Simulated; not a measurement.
**Geometry relaxation, with input and output: Ru**

- system: Ru (P6₃/mmc, 2 atoms in the cell)
- method: DFT, r2SCAN, PAW with the program's default frozen-core files, scalar-relativistic, no spin polarisation

The structure was built on a prototype by a generator; it need not be a known phase. It belongs to a series of runs on one base structure; here: bulk cell relaxed. Figures and captions count atoms from 1; the log counts them from 0 in places.

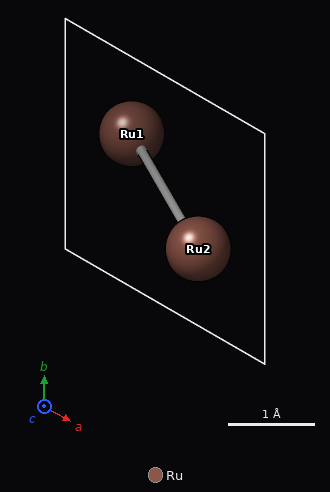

The input geometry (ball-and-stick view of the cell of the calculation, along the c axis; atoms are numbered from 1 in the order of the input). Near neighbours in the crystal (not all of them lie inside the picture): Ru has 12 Ru at 2.67 to 2.68 Å.

The input:
```yaml
crystal:
  lattice:
    - [2.684446372, 0.0, 0.0]
    - [-1.342223186, 2.3247987533, 0.0]
    - [0.0, 0.0, 4.3488031227]
  atoms:
    - { symbol: Ru, position: [0.3333333333, 0.6666666667, 0.25] }
    - { symbol: Ru, position: [0.6666666667, 0.3333333333, 0.75] }
kpoints:
  mp_grid: { grid: [19, 19, 10] }
scf:
  occupations: { method: fermi_dirac, width: 0.1 }
hamiltonian:
  xc: r2scan
  pseudopotentials: { kind: paw }
output:
  forces: true
  stress: true
relax:
  f_tol: 0.005
  max_steps: 40
  cell: {}
```

Launch command:
```bash
dft run input.yaml --threads 2 --pin off --max-ram 4096MiB --backend cpu --events-out ev --progress --plain --runs-dir out
```

Output:
```
Engine: dft, x86_64-unknown-linux-gnu
Pseudopotentials: kind: paw
Pseudopotential: Ru, paw, valence charge 16, recommended cutoff 500 eV (meta_gga), Ru.paw
Functional definition: r2SCAN
  parameter k0 = 0.174
  parameter k1 = 0.065
  parameter a1 = 4.9479
  exchange = r2scan_x(k0 = k0, k1 = k1, a1 = a1)
  correlation = r2scan_c
Crystal: 2 atoms, lattice volume = 27.140 Å³
Basis set: ecut = 500 eV, 687 PW (Γ), exchange–correlation on 80×80×128 points (64 copies of the dense FFT grid, shifted against one another)
Bands: 20, of which v1, the nominal top of the filled ones, is band 16 counted from 1 (15 counted from 0)
Symmetry: 24 space group operations
Space group: P63/mmc (ITA 194), of the structure as read, at distance tolerance 3.0e-5 Å
k-points: 240 of 3610
Non-local potential: Ru, projectors of the file, l = 0: 3, l = 1: 2, l = 2: 2, l = 3: 1
PAW form: soft (Blöchl's): semilocal exchange-correlation on the pseudo side does not see the compensation charge
PAW frozen core: Ru, regenerated for the run's functional (the file was generated under x = pbe(κ = 0.804, μ = 0.2195149727645171), c = pbe(β = 0.06672455060314922))
PAW one-centre angular grid: Ru, 590 points (default); XC on 160 Gauss nodes
Initial density: superposition of atomic densities (neutral atoms: chi_scale 0, normalization atom), corrected by the library's trained network
Initial wavefunctions: pseudopotential atomic-orbital guess
Functional: x = r2scan, c = r2scan; τ floored in thin density (d = 2e-4 eV/Å³)
SCF iter   1: F=—  HF=-11781.392990 eV  |F-HF|=—  |Δ(HF+E_count)|=         —  Δρ=1.08e-2  dr2=9.73e-3  dr2_τ=1.40e-2  ethr=1.77e-3  ⟨swp⟩=5.0  Hψ=46678  notcnv=0  defer=47
automatic band count: the SCF goes on with 24 bands, as 20 were too few: the levels above may hold too much charge
preconditioner: auto → none  [metal: Δε(μ)=0.009 eV  Ē_g=12.040 eV  σ=0.100 eV  W_gap=0.02  n_scr=8 (ndim 8)  ℏωp=28.5 eV  f_vac=0.000  D(μ)=1.49/eV (n_scr^D=22)  sad-step TF]
SCF iter   2: F=—  HF=-11781.413409 eV  |F-HF|=—  |Δ(HF+E_count)|=   2.04e-2  Δρ=5.95e-3  dr2=2.39e-3  dr2_τ=1.88e-4  ethr=3.04e-5  ⟨swp⟩=2.0  Hψ=13106  notcnv=0  defer=250
SCF iter   3: F=—  HF=-11781.416333 eV  |F-HF|=—  |Δ(HF+E_count)|=   2.92e-3  Δρ=1.25e-3  dr2=2.42e-4  dr2_τ=4.33e-5  ethr=7.48e-6  ⟨swp⟩=2.0  Hψ=7480  notcnv=0  defer=250
SCF iter   4: F=—  HF=-11781.416450 eV  |F-HF|=—  |Δ(HF+E_count)|=   1.17e-4  Δρ=2.60e-4  dr2=8.05e-6  dr2_τ=1.99e-6  ethr=7.57e-7  ⟨swp⟩=2.3  Hψ=8683  notcnv=0  defer=250
SCF iter   5: F=—  HF=-11781.416482 eV  |F-HF|=—  |Δ(HF+E_count)|=   3.15e-5  Δρ=6.57e-5  dr2=2.96e-7  dr2_τ=1.18e-7  ethr=2.52e-8  ⟨swp⟩=2.0  Hψ=9266  notcnv=0  defer=250
SCF iter   6: F=-11781.416483 eV  HF=-11781.416483 eV  |F-HF|=9.82e-9  |Δ(HF+E_count)|=   1.30e-6  Δρ=1.10e-5  dr2=1.18e-8  dr2_τ=2.22e-9  ethr=3.13e-10  ⟨swp⟩=5.0  Hψ=20122  notcnv=0
SCF 1 converged in 6 iterations: F = -11781.416483 eV  dr2 = 1.18e-8
  greatest PAW one-centre occupation: 0.996 electrons in one spin orbital (limit 2), on the Ru atom at site 1 (counted from 0), in its partial waves of l = 1
relax step   1: F+E_penalty+E_count = -11781.41648315 eV  Δ(F+E_penalty+E_count) = +0.000e0 eV  max|allowed force component| = 2.544e-17 eV/Å  Δτ_max = 0.0000 Å  P = -1.903 GPa  Ω = 27.140 Å³  (6 SCF iters, dr2 threshold 1.00e-7 eV, accepted)
Crystal: 2 atoms, lattice volume = 26.822 Å³
Bands: 24, of which v1, the nominal top of the filled ones, is band 16 counted from 1 (15 counted from 0)
Initial density: handed on by an earlier stage of this run
Initial wavefunctions: those handed on with the density
iter 1 solved again at ethr=5.82e-6 eV; its pass at ethr=3.10e-3 eV (dr2=1.86e-3 eV) is discarded
SCF iter   1: F=—  HF=-11781.355685 eV  |F-HF|=—  |Δ(HF+E_count)|=         —  Δρ=3.49e-3  dr2=2.11e-3  dr2_τ=8.52e-2  ethr=5.82e-6  ⟨swp⟩=2.0  Hψ=34627  notcnv=0
preconditioner: auto → none  [metal: Δε(μ)=0.017 eV  Ē_g=12.177 eV  σ=0.100 eV  W_gap=0.04  n_scr=8 (ndim 8)  ℏωp=28.7 eV  f_vac=0.000  D(μ)=1.52/eV (n_scr^D=22)]
SCF iter   2: F=—  HF=-11781.424638 eV  |F-HF|=—  |Δ(HF+E_count)|=   6.90e-2  Δρ=1.74e-3  dr2=2.83e-4  dr2_τ=5.24e-5  ethr=5.82e-6  ⟨swp⟩=2.0  Hψ=11523  notcnv=0
SCF iter   3: F=—  HF=-11781.424799 eV  |F-HF|=—  |Δ(HF+E_count)|=   1.61e-4  Δρ=8.42e-4  dr2=5.45e-5  dr2_τ=8.36e-6  ethr=8.86e-7  ⟨swp⟩=2.1  Hψ=9110  notcnv=0
SCF iter   4: F=—  HF=-11781.424868 eV  |F-HF|=—  |Δ(HF+E_count)|=   6.88e-5  Δρ=1.85e-4  dr2=4.87e-6  dr2_τ=9.96e-7  ethr=1.70e-7  ⟨swp⟩=2.2  Hψ=8967  notcnv=0
SCF iter   5: F=—  HF=-11781.424869 eV  |F-HF|=—  |Δ(HF+E_count)|=   7.36e-7  Δρ=4.56e-5  dr2=4.26e-7  dr2_τ=5.45e-8  ethr=1.52e-8  ⟨swp⟩=2.2  Hψ=9566  notcnv=0
SCF iter   6: F=-11781.424869 eV  HF=-11781.424869 eV  |F-HF|=4.62e-9  |Δ(HF+E_count)|=   6.50e-9  Δρ=1.47e-5  dr2=4.63e-8  dr2_τ=1.57e-9  ethr=6.25e-10  ⟨swp⟩=4.0  Hψ=18407  notcnv=0
SCF 2 converged in 6 iterations: F = -11781.424869 eV  dr2 = 4.63e-8
relax step   2: F+E_penalty+E_count = -11781.42486857 eV  Δ(F+E_penalty+E_count) = -8.385e-3 eV  max|allowed force component| = 6.476e-17 eV/Å  Δτ_max = 0.0000 Å  P = +2.691 GPa  Ω = 26.822 Å³  energy of the carried Pulay correction = +2.060e-4 eV  (6 SCF iters, dr2 threshold 2.00e-7 eV, accepted)
Crystal: 2 atoms, lattice volume = 27.039 Å³
iter 1 solved again at ethr=1.88e-6 eV; its pass at ethr=3.10e-3 eV (dr2=6.01e-4 eV) is discarded
SCF iter   1: F=—  HF=-11781.420112 eV  |F-HF|=—  |Δ(HF+E_count)|=         —  Δρ=1.75e-3  dr2=6.36e-4  dr2_τ=1.84e-2  ethr=1.88e-6  ⟨swp⟩=2.0  Hψ=34984  notcnv=0
preconditioner: auto → none  [metal: Δε(μ)=0.000 eV  Ē_g=12.069 eV  σ=0.100 eV  W_gap=0.00  n_scr=8 (ndim 8)  ℏωp=28.6 eV  f_vac=0.000  D(μ)=1.52/eV (n_scr^D=22)]
SCF iter   2: F=—  HF=-11781.437120 eV  |F-HF|=—  |Δ(HF+E_count)|=   1.70e-2  Δρ=1.20e-3  dr2=2.07e-4  dr2_τ=3.36e-5  ethr=1.88e-6  ⟨swp⟩=2.0  Hψ=9702  notcnv=0
SCF iter   3: F=—  HF=-11781.437106 eV  |F-HF|=—  |Δ(HF+E_count)|=   1.43e-5  Δρ=6.28e-4  dr2=3.78e-5  dr2_τ=2.96e-6  ethr=6.47e-7  ⟨swp⟩=2.4  Hψ=8461  notcnv=0
SCF iter   4: F=—  HF=-11781.437133 eV  |F-HF|=—  |Δ(HF+E_count)|=   2.73e-5  Δρ=1.49e-4  dr2=2.95e-6  dr2_τ=7.66e-7  ethr=1.18e-7  ⟨swp⟩=2.4  Hψ=9378  notcnv=0
SCF iter   5: F=—  HF=-11781.437133 eV  |F-HF|=—  |Δ(HF+E_count)|=   4.28e-7  Δρ=5.31e-5  dr2=7.04e-7  dr2_τ=3.67e-8  ethr=9.21e-9  ⟨swp⟩=2.6  Hψ=9063  notcnv=0
SCF iter   6: F=-11781.437133 eV  HF=-11781.437133 eV  |F-HF|=2.72e-8  |Δ(HF+E_count)|=   1.44e-7  Δρ=1.87e-5  dr2=8.02e-8  dr2_τ=2.66e-9  ethr=6.25e-10  ⟨swp⟩=4.0  Hψ=18421  notcnv=0
SCF 3 converged in 6 iterations: F = -11781.437133 eV  dr2 = 8.02e-8
relax step   3: F+E_penalty+E_count = -11781.43713312 eV  Δ(F+E_penalty+E_count) = -1.226e-2 eV  max|allowed force component| = 4.626e-17 eV/Å  Δτ_max = 0.0000 Å  P = -0.550 GPa  Ω = 27.039 Å³  energy of the carried Pulay correction = +6.640e-5 eV  (6 SCF iters, dr2 threshold 2.00e-7 eV, accepted)
Crystal: 2 atoms, lattice volume = 26.988 Å³
iter 1 solved again at ethr=3.46e-8 eV; its pass at ethr=3.10e-3 eV (dr2=1.11e-5 eV) is discarded
SCF iter   1: F=—  HF=-11781.437035 eV  |F-HF|=—  |Δ(HF+E_count)|=         —  Δρ=2.06e-4  dr2=1.08e-5  dr2_τ=1.79e-4  ethr=3.46e-8  ⟨swp⟩=2.0  Hψ=27275  notcnv=0
preconditioner: auto → none  [metal: Δε(μ)=0.001 eV  Ē_g=12.102 eV  σ=0.100 eV  W_gap=0.00  n_scr=8 (ndim 8)  ℏωp=28.6 eV  f_vac=0.000  D(μ)=1.51/eV (n_scr^D=22)]
SCF iter   2: F=—  HF=-11781.437243 eV  |F-HF|=—  |Δ(HF+E_count)|=   2.08e-4  Δρ=1.53e-4  dr2=4.74e-6  dr2_τ=9.24e-7  ethr=3.39e-8  ⟨swp⟩=2.0  Hψ=9636  notcnv=0
SCF iter   3: F=—  HF=-11781.437242 eV  |F-HF|=—  |Δ(HF+E_count)|=   1.27e-6  Δρ=6.14e-5  dr2=5.23e-7  dr2_τ=8.41e-8  ethr=1.48e-8  ⟨swp⟩=2.6  Hψ=8309  notcnv=0
SCF iter   4: F=—  HF=-11781.437242 eV  |F-HF|=—  |Δ(HF+E_count)|=   2.51e-7  Δρ=3.23e-5  dr2=2.74e-7  dr2_τ=1.56e-8  ethr=6.25e-10  ⟨swp⟩=4.3  Hψ=18633  notcnv=0
SCF iter   5: F=-11781.437242 eV  HF=-11781.437242 eV  |F-HF|=4.69e-8  |Δ(HF+E_count)|=   5.87e-8  Δρ=1.63e-5  dr2=6.91e-8  dr2_τ=2.14e-9  ethr=6.25e-10  ⟨swp⟩=3.3  Hψ=14622  notcnv=0
SCF 4 converged in 5 iterations: F = -11781.437242 eV  dr2 = 6.91e-8
relax step   4: F+E_penalty+E_count = -11781.43724212 eV  Δ(F+E_penalty+E_count) = -1.090e-4 eV  max|allowed force component| = 9.252e-17 eV/Å  Δτ_max = 0.0000 Å  P = +0.088 GPa  Ω = 26.988 Å³  energy of the carried Pulay correction = +9.862e-5 eV  (5 SCF iters, dr2 threshold 2.00e-7 eV, accepted)
Crystal: 2 atoms, lattice volume = 26.995 Å³
iter 1 solved again at ethr=2.41e-10 eV; its pass at ethr=3.10e-3 eV (dr2=7.73e-8 eV) is discarded
SCF iter   1: F=—  HF=-11781.437235 eV  |F-HF|=—  |Δ(HF+E_count)|=         —  Δρ=1.87e-5  dr2=7.97e-8  dr2_τ=4.01e-6  ethr=2.41e-10  ⟨swp⟩=3.8  Hψ=31336  notcnv=0
preconditioner: auto → none  [metal: Δε(μ)=0.002 eV  Ē_g=12.095 eV  σ=0.100 eV  W_gap=0.00  n_scr=8 (ndim 8)  ℏωp=28.6 eV  f_vac=0.000  D(μ)=1.51/eV (n_scr^D=22)]
SCF iter   2: F=—  HF=-11781.437240 eV  |F-HF|=—  |Δ(HF+E_count)|=   4.68e-6  Δρ=2.03e-5  dr2=8.65e-8  dr2_τ=1.14e-8  ethr=2.41e-10  ⟨swp⟩=2.0  Hψ=9705  notcnv=0
SCF iter   3: F=-11781.437240 eV  HF=-11781.437240 eV  |F-HF|=5.85e-9  |Δ(HF+E_count)|=   2.10e-8  Δρ=1.04e-5  dr2=1.78e-8  dr2_τ=2.19e-9  ethr=8.10e-11  ⟨swp⟩=2.6  Hψ=18453  notcnv=0
SCF 5 converged in 3 iterations: F = -11781.437240 eV  dr2 = 1.78e-8
relax step   5: F+E_penalty+E_count = -11781.43723977 eV  Δ(F+E_penalty+E_count) = +2.358e-6 eV  max|allowed force component| = 5.551e-17 eV/Å  Δτ_max = 0.0000 Å  P = -0.001 GPa  Ω = 26.995 Å³  energy of the carried Pulay correction = +9.407e-5 eV  (3 SCF iters, dr2 threshold 2.59e-8 eV, accepted)
Initial wavefunctions: pseudopotential atomic-orbital guess (no wavefunctions were taken with the density)
iter 1 solved again at ethr=8.51e-9 eV; its pass at ethr=3.10e-3 eV (dr2=2.72e-6 eV) is discarded
SCF iter   1: F=—  HF=-11781.437180 eV  |F-HF|=—  |Δ(HF+E_count)|=         —  Δρ=6.71e-5  dr2=1.62e-7  dr2_τ=1.40e-6  ethr=8.51e-9  ⟨swp⟩=3.2  Hψ=41033  notcnv=0
SCF iter   2: F=—  HF=-11781.437180 eV  |F-HF|=—  |Δ(HF+E_count)|=   1.81e-7  Δρ=2.82e-5  dr2=2.29e-8  dr2_τ=3.61e-8  ethr=5.06e-10  ⟨swp⟩=2.4  Hψ=9393  notcnv=0
SCF iter   3: F=—  HF=-11781.437180 eV  |F-HF|=—  |Δ(HF+E_count)|=   6.05e-8  Δρ=6.33e-6  dr2=1.74e-9  dr2_τ=2.24e-9  ethr=7.16e-11  ⟨swp⟩=2.5  Hψ=9423  notcnv=0
SCF iter   4: F=—  HF=-11781.437180 eV  |F-HF|=—  |Δ(HF+E_count)|=   4.55e-9  Δρ=1.48e-6  dr2=1.90e-10  dr2_τ=1.21e-10  ethr=5.43e-12  ⟨swp⟩=2.1  Hψ=8887  notcnv=0
SCF iter   5: F=-11781.437180 eV  HF=-11781.437180 eV  |F-HF|=1.82e-11  |Δ(HF+E_count)|=  2.46e-10  Δρ=3.37e-7  dr2=7.29e-12  dr2_τ=5.66e-12  ethr=1.00e-12  ⟨swp⟩=4.0  Hψ=26397  notcnv=0
SCF 6 converged in 5 iterations: F = -11781.437180 eV  dr2 = 7.29e-12
relax step   6: F+E_penalty+E_count = -11781.43718022 eV  Δ(F+E_penalty+E_count) = +5.955e-5 eV  max|allowed force component| = 5.551e-17 eV/Å  Δτ_max = 0.0000 Å  P = -0.004 GPa  Ω = 26.995 Å³  stress off target by 1.52e-2 GPa  SCF on the basis re-selected at this cell (its energy is not comparable with the rows above)  (5 SCF iters)
```

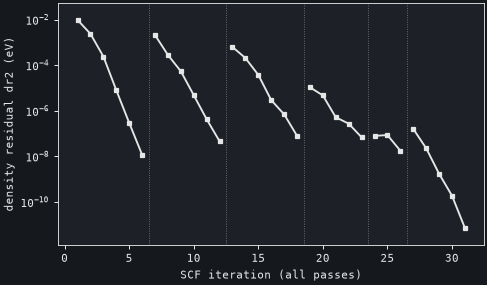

Convergence of the self-consistent field: density residual dr2 against the SCF iteration. The dotted lines part the SCF passes of the relaxation: geometry steps, rejected trials and re-solves on a re-selected basis. The 6 passes take 3 to 6 iterations each, 31 in all.

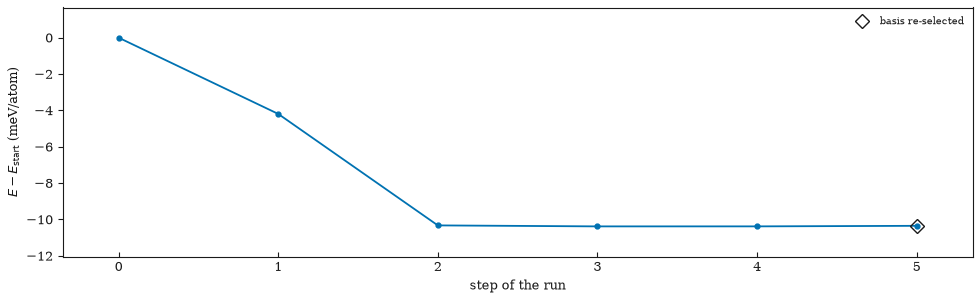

Progress of the relaxation, step by step (the first geometry is step 0 here and step 1 in the log).

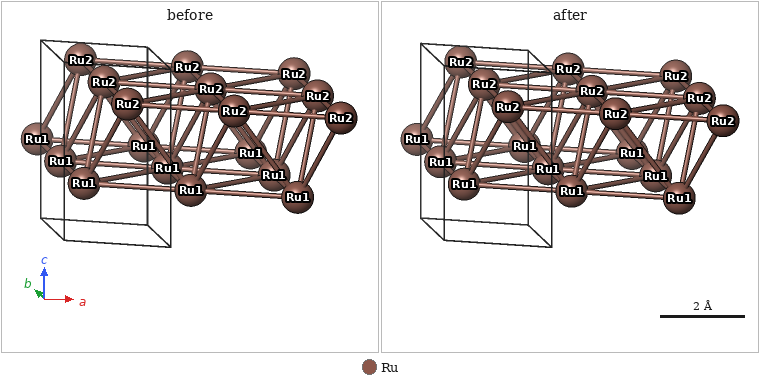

Before (left) and after (right) the relaxation, at one scale (ball-and-stick view of the cell of the calculation, repeated 3 × 3 × 1, seen slightly off an axis). The energy falls by 10.4 meV per atom in 4 geometry steps. All forces vanish by symmetry, so only the cell relaxes. The pressure goes from −1.90 to 0.00 GPa. No atom moves by more than 0.005 Å relative to the cell. Cell: a = b 2.684 → 2.704 Å (+0.7 %), c 4.349 → 4.264 Å (−1.9 %). Volume −0.5 %. Among the contacts that change: Ru1–Ru2 2.670 → 2.642 Å, Ru1–Ru1 2.684 → 2.704 Å. The space group stays P6_3/mmc (No. 194). A last SCF at the same geometry on a re-selected plane-wave basis shifts the energy by +0.0 meV per atom. (Atoms are counted from 1 in the order of the input.)

```
basis re-selected at this cell: Δ(F+E_penalty+E_count) = +5.955e-5 eV, ΔP = -0.003 GPa vs the last step (what re-selecting the basis moved, of the pressure what is left beyond the Pulay correction that the steps carried, after the strain that the cell walked since its last selection, with what the two solves' SCF thresholds leave and, on support functions, any second-order correction that the steps lacked; it is no measure of the basis error at this ecutwfc). This SCF's stress stands 1.52e-2 GPa from its target on what of the cell is left free (relax.cell.stress_tol is 5.00e-2 GPa) and its largest allowed force component is 5.55e-17 eV/Å (relax.f_tol is 5.00e-3 eV/Å): within both
SCF converged after 5 iterations
Free energy (F): -11781.437180 eV
Harris-Foulkes:  -11781.437180 eV  (|F-HF|=1.82e-11)
Internal energy: -11781.386805 eV  (E = F + TS)
E sigma→0 (E₀):  -11781.411993 eV
Entropy (-TS):   -0.050375 eV (-25.188 meV/atom)
Fermi energy:    23.572017 eV
--- Per-component energies (eV) ---
  E_band       = -133.296053
  E_kinetic    = 1028.634917
  E_local      = -2501.322907  (includes V_loc(G=0)·N_el)
  E_nonlocal   = 685.617886
  E_hartree    = 803.481678
  E_xc         = -368.653955
  E_vxc        = -534.098967  (∫ρ·V_xc dr)
  E_paw        = -6957.724390  (= ΣΔE_a)
  E_vpaw       = -456.674867  (= ΣTr[D̂ρ^β])
  E_aug_tail   = 0.000200  (compensation charges beyond the density's cutoff)
  E_vtau       = 37.584321  (kinetic-family band-sum trace: ∫τ·v_τ [+ j·A + Jᵃ·Aᵃ] dr)
  E_ewald      = -4470.798324
  E_core_change = -0.621911  (= ΣΔE_core)
  E_smearing   = -0.050375  (= −TS)
  E_closure    = 0.000000  (closes the sum)
  Σ components = -11781.437180   (vs F -11781.437180, Δ=0.00e0)
--- Forces (eV/Å), atoms counted from 1 ---
  atom   1  Ru     0.00000000     0.00000000    -0.00000000
  atom   2  Ru    -0.00000000    -0.00000000     0.00000000
  max |Σ_I F_I| component: 9.25e-18 eV/Å
--- Stress (GPa, compression-positive) ---
        0.002056      -0.000000       0.000000
       -0.000000       0.002056       0.000000
        0.000000       0.000000      -0.015191
  P = ⅓ Tr σ = -0.0037 GPa (-0.037 kbar)
--- Relaxed structure (5 steps of the walk, 5 accepted, 1 SCFs on fresh bases) ---
  F+E_penalty+E_count = -11781.43718022 eV   max|allowed force component| = 5.551e-17 eV/Å   (the final SCF, on the basis selected at the relaxed cell)
  cell:  # Å, volume = 26.9951 Å³
    - [2.7037064264355033, -9.17537870019953e-33, -1.7203835062874117e-34]
    - [-1.3518532132177516, 2.3414784496683883, 3.6355981291149107e-35]
    - [-2.7870212801934718e-34, -9.29007093397824e-35, 4.264172619814002]
  atoms:
    - { symbol: Ru, position: [0.3333333333333333, 0.6666666666666666, 0.24999999999999997] }
    - { symbol: Ru, position: [0.6666666666666665, 0.3333333333333333, 0.7499999999999999] }
```

Trajectory as extended XYZ (Å, eV, eV/Å), 6 frames, from step=1 to step=6:
```
2
Lattice="2.6844 0.0000 0.0000 -1.3422 2.3248 0.0000 0.0000 0.0000 4.3488" Properties=species:S:1:pos:R:3:forces:R:3 step=1 energy=-11781.41648 pressure_GPa=-1.90
Ru    0.0000    1.5499    1.0872    0.0000   0.0000   0.0000
Ru    1.3422    0.7749    3.2616    0.0000   0.0000   0.0000
2
Lattice="2.7159 0.0000 0.0000 -1.3580 2.3521 0.0000 0.0000 0.0000 4.1988" Properties=species:S:1:pos:R:3:forces:R:3 step=2 energy=-11781.42487 pressure_GPa=2.69
Ru    0.0000    1.5680    1.0497    0.0000   0.0000   0.0000
Ru    1.3580    0.7840    3.1491    0.0000   0.0000   0.0000
2
Lattice="2.7048 0.0000 0.0000 -1.3524 2.3425 0.0000 0.0000 0.0000 4.2675" Properties=species:S:1:pos:R:3:forces:R:3 step=3 energy=-11781.43713 pressure_GPa=-0.55
Ru    0.0000    1.5616    1.0669    0.0000   0.0000   0.0000
Ru    1.3524    0.7808    3.2006    0.0000   0.0000   0.0000
2
Lattice="2.7034 0.0000 0.0000 -1.3517 2.3412 0.0000 0.0000 0.0000 4.2641" Properties=species:S:1:pos:R:3:forces:R:3 step=4 energy=-11781.43724 pressure_GPa=0.09
Ru    0.0000    1.5608    1.0660    0.0000   0.0000   0.0000
Ru    1.3517    0.7804    3.1981    0.0000   0.0000   0.0000
2
Lattice="2.7037 0.0000 0.0000 -1.3519 2.3415 0.0000 0.0000 0.0000 4.2642" Properties=species:S:1:pos:R:3:forces:R:3 step=5 energy=-11781.43724 pressure_GPa=-0.00
Ru    0.0000    1.5610    1.0660    0.0000   0.0000   0.0000
Ru    1.3519    0.7805    3.1981    0.0000   0.0000   0.0000
2
Lattice="2.7037 0.0000 0.0000 -1.3519 2.3415 0.0000 0.0000 0.0000 4.2642" Properties=species:S:1:pos:R:3:forces:R:3 step=6 energy=-11781.43718 pressure_GPa=-0.00
Ru    0.0000    1.5610    1.0660    0.0000   0.0000   0.0000
Ru    1.3519    0.7805    3.1981    0.0000   0.0000   0.0000
```

Key numbers:

| quantity | value |
| --- | --- |
| outcome | converged |
| space group (tolerance 0.01 Å) | P6₃/mmc (194) |
| electrons treated | 32 |
| free energy | −11781.4372 eV |
| Fermi energy | 23.572 eV |
| pressure | 0.00 GPa |
| final volume | 27.00 Å³ |
| largest force (length of the vector) at the end | under 0.001 eV/Å |
| final cell | a = 2.704 Å, b = 2.704 Å, c = 4.264 Å, α = 90.00°, β = 90.00°, γ = 120.00° |
| hardware | 2 threads of Intel Xeon (Granite Rapids), 64 GiB of memory available, shared host |
| wall time | 16 s (CPU time 32 s) |
| peak memory | 0.56 GiB |
